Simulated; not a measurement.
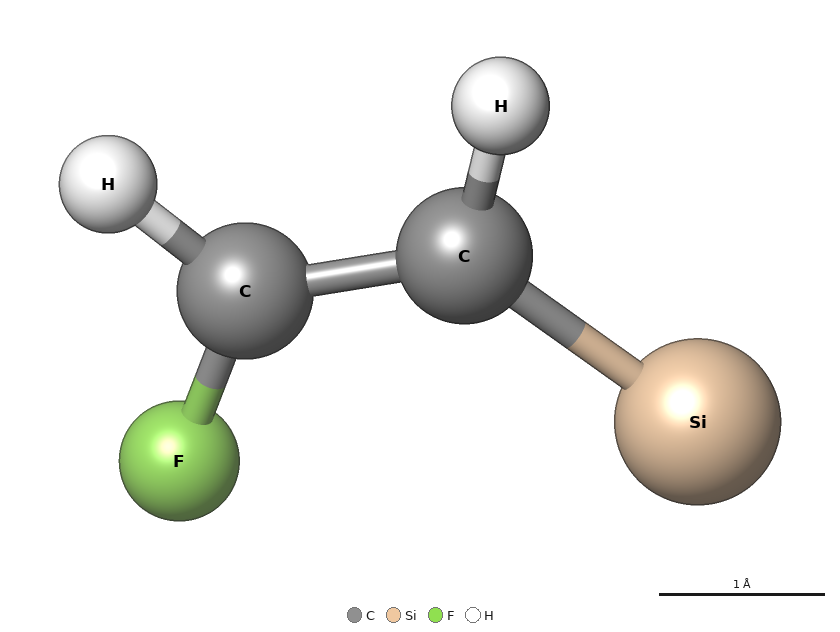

The picture comes from a calculation with the program.

The picture shows a molecular structure as a ball-and-stick model.

Charge +1, singlet.

What is the molecular formula?

C₂H₂FSi⁺, 6 atoms: 2 carbon, 2 hydrogen, 1 fluorine and 1 silicon.

How many atoms are distinct by symmetry?

6: 1 C, 1 Si, 1 C, 1 F, 1 H, 1 H.

A run of the calculation behind this (6 atoms in its input) took 18 s of wall time on 2 threads of Arm Neoverse V2. The host was shared, and the program was a development build.
